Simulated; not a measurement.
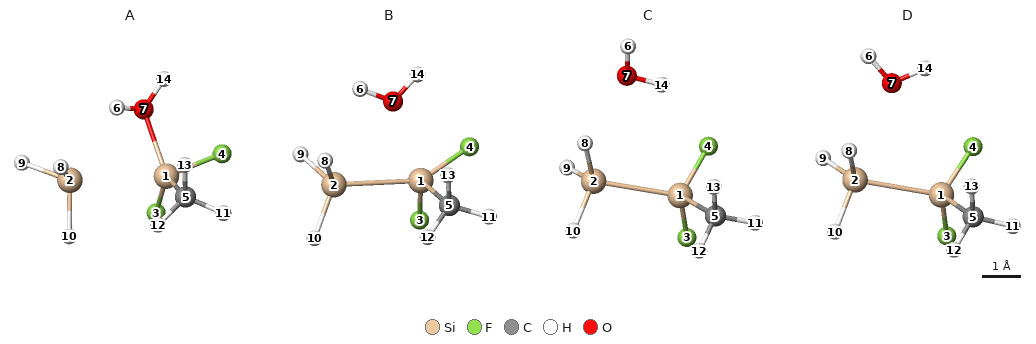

4 geometries from one relaxation of CH8F2OSi2 (started from a transition state, displaced along its imaginary mode), in shuffled order. A ball-and-stick model, seen from a free direction.

All numbers below come from RKS PBE0-D4/def2-TZVP. Set-up: force threshold 0.005 eV/Å; at most 200 steps.

Order the frames from highest to lowest energy.

A, B, D, C. They are steps 0, 5, 10, 39, at +2.215 eV, +0.883 eV, +0.090 eV relative to the last. After 34 accepted moves (39 points after the start) the energy has fallen by 2.215 eV. The largest force component goes from 10 to 0.0049 eV/Å. The line search rejected the trial steps at points 16, 18, 19, 34, 37 of the run, counted from 0. The forces were under the threshold at step 23 (counted from 0), but the run went on from there. H6 moves most after the best rigid fit: 1.63 Å. Largest moves by element: H 1.63 Å, O 1.28 Å, F 0.89 Å, Si 0.61 Å, C 0.60 Å. Near-neighbour distances that change, for instance: Si1–O7 1.906 → 3.543 Å, Si1–Si2 2.677 → 2.344 Å, H6–O7 0.830 → 0.959 Å, Si1–F4 1.661 → 1.612 Å. Bonds break, among them: Si1–O7 (1.91 → 3.54 Å). Among the angles between lasting bonds that change: F3–Si1–C5 124.8° → 108.6°, F4–Si1–C5 97.9° → 107.2°, H8–Si2–H9 103.5° → 112.2°.

The PBE0-D4/def2-TZVP run behind this (14 atoms in its input) took 38 s (wall time) on one NVIDIA H100 GPU, with 4 threads of AMD EPYC 7R13. Command: `dft run in.yaml --threads 4 --pin off --events-out ev --progress --plain --max-ram 41984MiB --backend cuda --devices 0, --max-vram 37GiB`. The host and GPU were shared, and the program was a development build.
